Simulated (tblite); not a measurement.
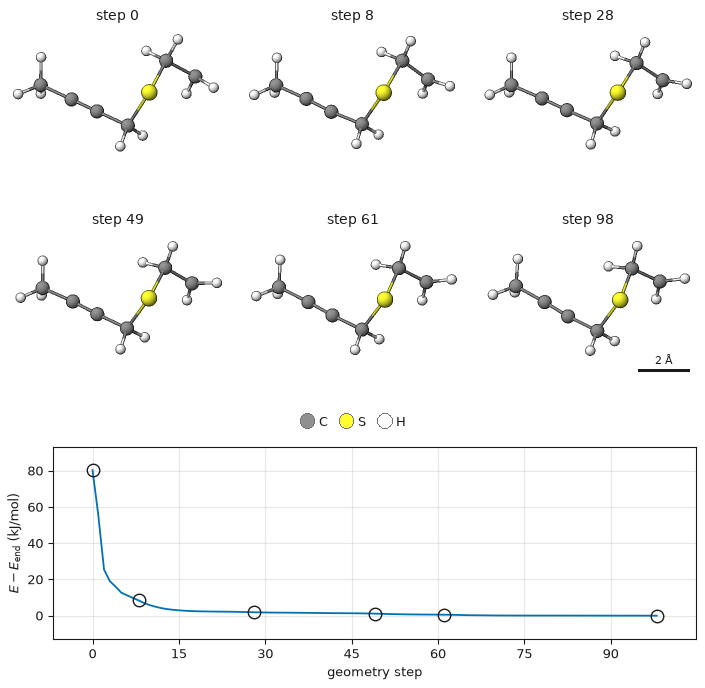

Frames of a relaxation of C$_{6}$H$_{9}$S (multiplicity 2), marked on the history of the run. The picture is a ball-and-stick view, seen at a tilt.

These are results of GFN2-xTB geometry optimisation, gas phase in tblite 0.8.0, not measurements. 

### Describe the path.

After 98 geometry steps the energy has fallen by 80.4 kJ/mol. The atom that moves furthest after the best rigid fit is an H atom (0.64 Å). By element the largest moves are H 0.64 Å, S 0.24 Å, C 0.24 Å. Some distances before and after: C–S 1.810 → 1.934 Å, C–C 1.540 → 1.426 Å, C–H 1.121 → 1.074 Å, C–H 1.138 → 1.091 Å. Bond angles that change, for instance: C–S–C 112.4° → 99.0°, C–C–H 108.5° → 120.4°, S–C–H 112.6° → 101.3°. From step 0 to 8: a C atom moves most (0.17 Å), energy −71.9 kJ/mol. From step 8 to 28: an H atom moves most (0.17 Å), energy −6.54 kJ/mol. From step 28 to 49: an H atom moves most (0.22 Å), energy −0.77 kJ/mol. From step 49 to 61: an H atom moves most (0.15 Å), energy −0.59 kJ/mol. From step 61 to 98: an H atom moves most (0.13 Å), energy −0.53 kJ/mol.

The GFN2-xTB geometry optimisation behind this (16 atoms in its input) took 0.6 s of wall time on one thread of Arm Neoverse V1, with a peak memory of 0.18 GiB. The host was shared with other jobs, which can slow a run.
